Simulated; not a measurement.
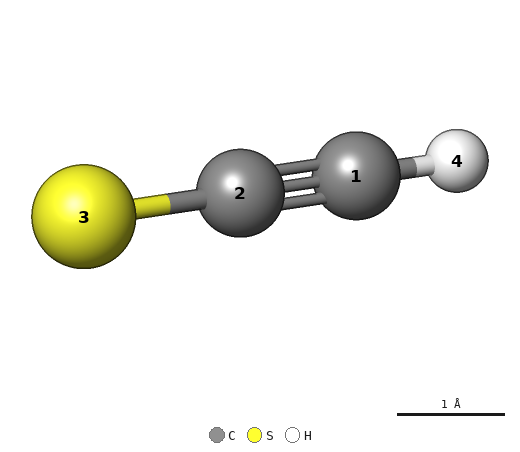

Numbered structure. State: charge −1, singlet. The geometry was computed by an optimisation with PBE0-D4/def2-TZVPD. No frequency run is at hand to confirm it as a minimum.

Estimate the angles C2–C1–H4, C1–C2–S3.

```tsv
angle	degrees
C2–C1–H4	180.0
C1–C2–S3	180.0
```

Time and hardware: the PBE0-D4/def2-TZVPD relaxation behind this (4 atoms in its input) took 9.5 s on 2 threads of AMD EPYC 7R32. The host was shared, and the program was a development build.
